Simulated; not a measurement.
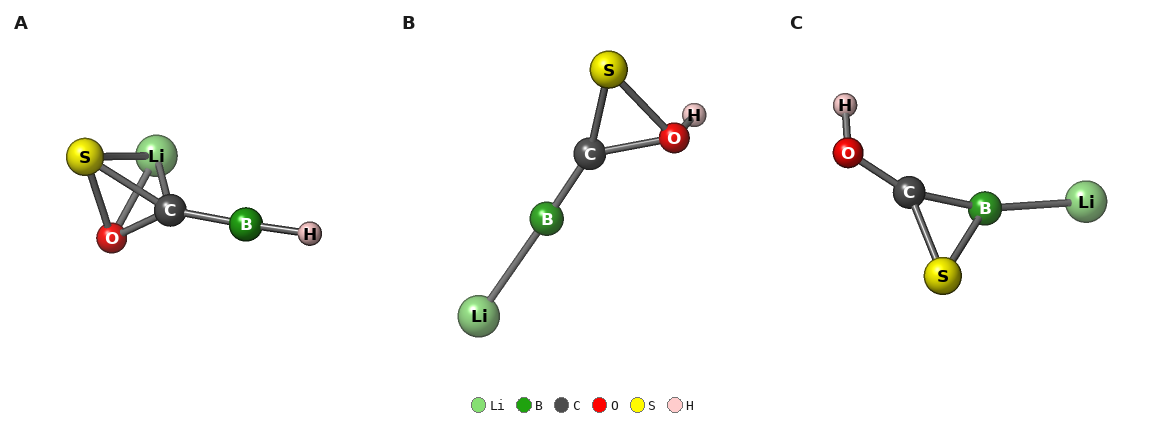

3 stationary structures of one formula. Charge +1, singlet. Geometries: PBE0-D4/def2-TZVP. Electronic energies: PBE0-D4/def2-TZVPP, without zero-point energy. No frequency run is at hand to confirm each as a minimum.

> Which structure is the most stable?

C is lowest (Cs); A lies 48.2 kcal/mol above it (C1), B lies 103.8 kcal/mol above it (C1).

Run times: 3 timed runs behind this (PBE0-D4/def2-TZVPP; inputs of 6 atoms) took 2.3 to 2.4 s of wall time each, on 2 threads of Arm Neoverse V2. The hosts were shared with other jobs. The program was a development build.
